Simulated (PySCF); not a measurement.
**SiH3ClO: single-point calculation**

- system: SiH3ClO
- method: RHF-CCSD(T), frozen core/def2-SVP, density fitting (PySCF 2.14.0)

The geometry is the product side of a reaction. The reaction was set up to form Si1–H3 and Si1–O4 and to break H3–O4 (atoms counted from 1 in the order of the input); sticks are drawn by distance alone. The geometry comes from this level: PBE0-D4/def2-TZVP.

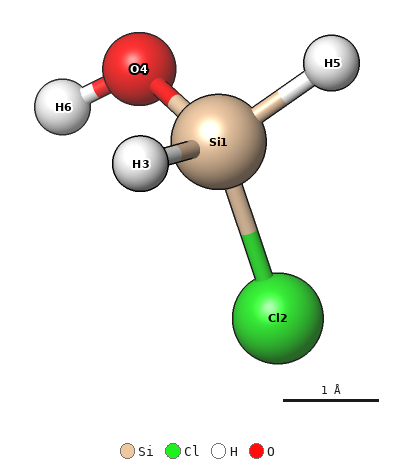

*The structure (ball-and-stick view, seen at a tilt; atoms are numbered from 1 in the order of the input).*

Input file
```python
import json, numpy as np
from pyscf import gto, scf, dft, mp, cc
EV, BOHR = 27.211386245988, 0.529177210903
mol = gto.M(atom="""
Si -0.248669 0.144458 0.299020
Cl 0.263940 1.991385 -0.442333
H 0.472733 0.008185 1.585108
O 0.137593 -1.045100 -0.750351
H -1.713152 0.091135 0.459258
H 1.056822 -1.161197 -0.995437
""", basis="def2-svp", charge=0, spin=0, max_memory=7225, verbose=0)
def mean_field(mol, dm=None):
    mf = scf.RHF(mol).density_fit()
    mf.conv_tol = 1e-9
    mf.kernel(dm0=dm)
    if not mf.converged: mf = mf.newton().run(mf.mo_coeff, mf.mo_occ)
    assert mf.converged
    return mf
def d4(mol):
    return 0.0, np.zeros((6, 3))
def energy_and_gradient(mol, dm=None):
    mf = mean_field(mol, dm); e, g = d4(mol)
    return mf, (mf.e_tot + e) * EV, (mf.nuc_grad_method().kernel()[:6] + g) * EV / BOHR
out = {}
mf = mean_field(mol); frozen = 11
print(f"Hartree-Fock energy {mf.e_tot * EV:.6f} eV")
m2 = mp.MP2(mf, frozen=frozen or None).run()
out.update(reference=mf.e_tot * EV, same_spin=m2.e_corr_ss * EV, opposite_spin=m2.e_corr_os * EV, energy=m2.e_tot * EV, converged=True, frozen=frozen)
print(f"MP2 correlation {m2.e_corr * EV:.6f} eV")
c = cc.CCSD(mf, frozen=frozen or None); c.conv_tol = 1e-7; c.max_cycle = 80; eris = c.ao2mo(); c.kernel(eris=eris); t = c.ccsd_t(eris=eris)
t1 = c.t1 if isinstance(c.t1, tuple) else (c.t1, c.t1); t2 = c.t2 if isinstance(c.t2, tuple) else (c.t2,)
T1 = np.sqrt(sum((a**2).sum() for a in t1) / 2 / (mol.nelectron - 2 * frozen))
print(f"CCSD correlation {c.e_corr * EV:.6f} eV, (T) {t * EV:.6f} eV, T1 diagnostic {T1:.4f}")
out.update(ccsd=c.e_corr * EV, triples=t * EV, t1=T1, largest_double=max(abs(a).max() for a in t2 if a.size), energy=(c.e_tot + t) * EV, converged=bool(c.converged))
out['triplet_stable'] = bool(mf.stability(internal=False, external=True, return_status=True)[3])
out['s2'] = mf.spin_square()[0]; out['nelec'] = mol.nelec
print(f"Total energy {out['energy']:.6f} eV, <S^2> {out['s2']:.4f}")
json.dump(out, open("out.json", "w"), default=float)
```

Launched with:
```bash
OMP_NUM_THREADS=4 python run.py
```

What the program printed
```
Hartree-Fock energy -22444.993833 eV
MP2 correlation -11.368235 eV
CCSD correlation -12.250686 eV, (T) -0.240844 eV, T1 diagnostic 0.0100
Total energy -22457.485363 eV, <S^2> 0.0000
```

Key numbers

| quantity | value |
| --- | --- |
| outcome | converged |
| total energy | −22457.4854 eV |
| mean-field energy | −22444.9938 eV |
| CCSD correlation | −12.2507 eV |
| (T) correction | −0.2408 eV |
| T1 diagnostic | 0.010 |
| hardware | 4 threads of Intel Xeon @ 2.50GHz, 11 GiB of memory available, shared host |
| wall time | 6.3 s (CPU time 20 s) |
| peak memory | 0.18 GiB |
